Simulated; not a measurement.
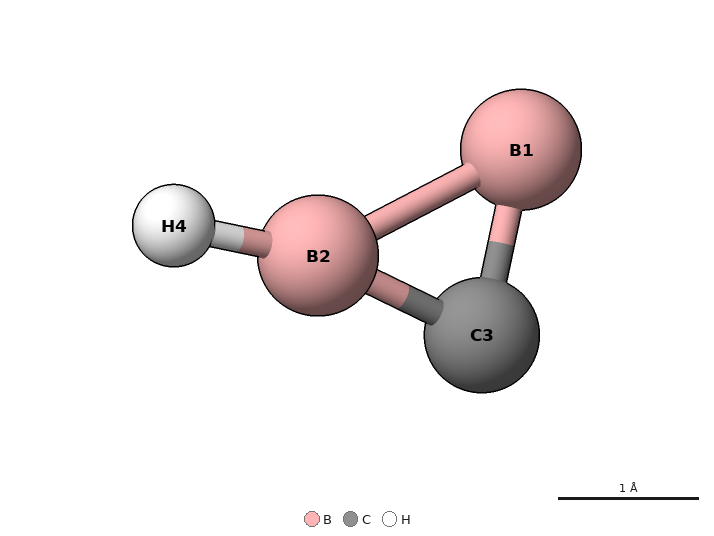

The atoms are numbered. The species has charge +1 and is a spin singlet. The geometry was computed by an optimisation with PBE0-D4/def2-TZVP. No frequency run is at hand to confirm it as a minimum.

Which atoms are bonded, and how long are the bonds?

```json
{"bond": "B1–B2", "length (Å)": "1.788"}
{"bond": "B1–C3", "length (Å)": "1.362"}
{"bond": "B2–C3", "length (Å)": "1.439"}
{"bond": "B2–H4", "length (Å)": "1.178"}
```

The PBE0-D4/def2-TZVP run behind this (4 atoms in its input) took 4.6 s of wall time on 2 threads of Arm Neoverse V1. The host was shared, and the program was a development build.
